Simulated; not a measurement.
```sh
dft run in.yaml --threads 2 --pin off --events-out ev --progress --plain --max-ram 5222MiB
```

```yaml
crystal:
  periodic: [false, false, false]
  atoms:
    - {symbol: N, position_ang: [0.000039, -0.367596, -2.092295]}
    - {symbol: N, position_ang: [0.453432, -0.125601, -3.052814]}
    - {symbol: Se, position_ang: [0.241408, 0.528005, 1.465550]}
    - {symbol: H, position_ang: [0.021784, 0.539748, 2.916172]}
    - {symbol: H, position_ang: [-0.762622, -0.524675, 1.284843]}
basis:
  gaussian: {orbitals: "def2-TZVPPD.json"}
hamiltonian: {xc: pbe0, dispersion: d4}
output: {orbitals: {seedname: orbitals}}
```

Geometry: a pair of rigid molecules at a changed separation.

Work out the structure from the coordinates.

It has 5 atoms: 2 hydrogen, 2 nitrogen and 1 selenium (H2N2Se). As SMILES it reads `N#N.[SeH2]`. Judged by distances it falls into 2 fragments: N2, H2Se. All atoms lie on one plane. Coordination: 1 Se bent.

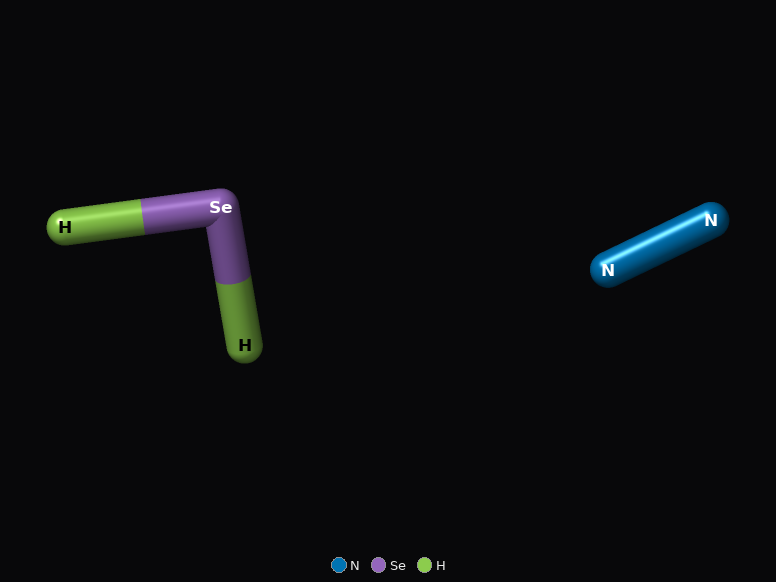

Run time: the PBE0-D4/def2-TZVPPD run behind this (5 atoms in its input) took 1.8 s of wall time on 2 threads of Intel Xeon Platinum 8488C. The host was shared, so the time is rough. The program was a development build.
